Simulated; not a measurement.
# BrH5SSn: what the fields show

Input file:

```
crystal:
  periodic: [false, false, false]
  atoms:
    - {symbol: Sn, position_ang: [-0.877679, -0.485351, -0.222086]}
    - {symbol: Br, position_ang: [1.808946, -1.499883, 0.373977]}
    - {symbol: H, position_ang: [-0.758792, -1.430746, -1.621482]}
    - {symbol: H, position_ang: [-1.224075, -1.131549, 1.306908]}
    - {symbol: H, position_ang: [-2.109302, 0.694309, -0.516287]}
    - {symbol: H, position_ang: [1.705362, 0.449509, 0.011161]}
    - {symbol: S, position_ang: [0.829838, 1.550227, -0.313124]}
    - {symbol: H, position_ang: [0.625602, 1.853585, 0.980833]}
basis:
  gaussian: {orbitals: def2-TZVPP}
hamiltonian: {xc: pbe0, dispersion: d4}
output: {orbitals: {seedname: orbitals}}
```

Launched as:

```sh
dft run in.yaml --threads 4 --pin off --events-out ev --progress --plain --max-ram 9574MiB
```

A transition-state structure; geometry: PBE0-D4/def2-TZVP; core potentials replace the inner electrons of Sn.

Computed with RKS PBE0-D4/def2-TZVPP.

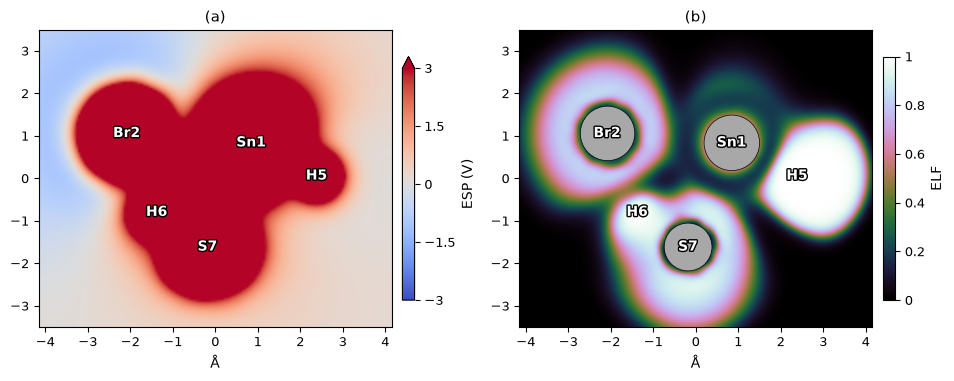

Figure 1. (a) electrostatic potential; (b) electron localisation function on the plane of atoms Br2, Sn1 and S7. Grey discs cover the atomic cores in the ELF map.

### What does the map show?

- Atoms in the plane: Sn, Br, H and S.
- Sn–S (2.66 Å): the ELF peaks at about 0.90 in the valence shell of S, 0.9 Å from its nucleus, and drops to about 0.15 between the two atoms.
- Sn–Br (2.93 Å): the ELF peaks at about 0.80 in the valence shell of Br, 1.0 Å from its nucleus, and drops to about 0.15 between the two atoms.
- The ELF also peaks beside S7 and Br2, away from the bonds: lone-pair regions.
- In this plane, outside the dense part of the molecule, the potential is most negative (−1.1 V) near Br2.

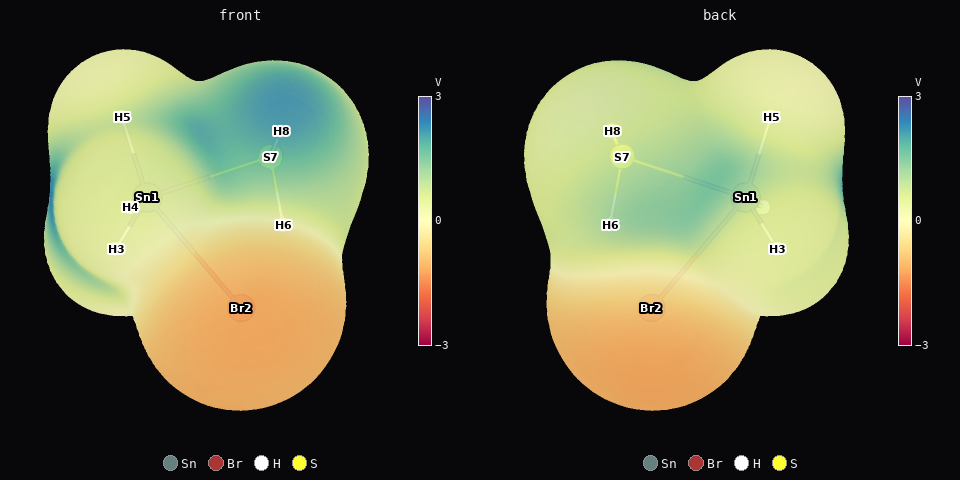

Figure 2. The electrostatic potential painted on the density surface at 0.002 e/bohr³, seen from the front and from behind; the colour scale runs from red (negative) to blue (positive).

### Which sites attract a positive test charge, and which a negative one?

A positive charge is drawn to the negative regions and a negative charge to the positive ones. The most negative region (about −1.2 V) lies over Br2, the most positive (about +2.3 V) over Sn1 and H8.

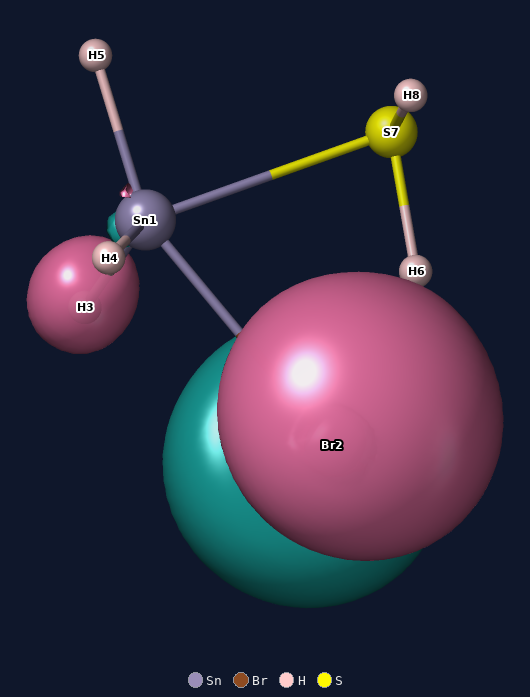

Figure 3. The HOMO−1 at ±0.08 Å⁻³ᐟ² (teal and pink are the two phases), seen across its widest extent.

### Where does this orbital lie, and at what energy?

Its weight (Hirshfeld) is mainly on Br2 (about 90 %); largely a lone pair of Br2. Its energy is −7.33 eV.

Cost: the PBE0-D4/def2-TZVPP run behind this (8 atoms in its input) needed 2.8 s of wall time on 4 threads of Arm Neoverse V1. The host was shared, so the time is rough. The program was a development build.
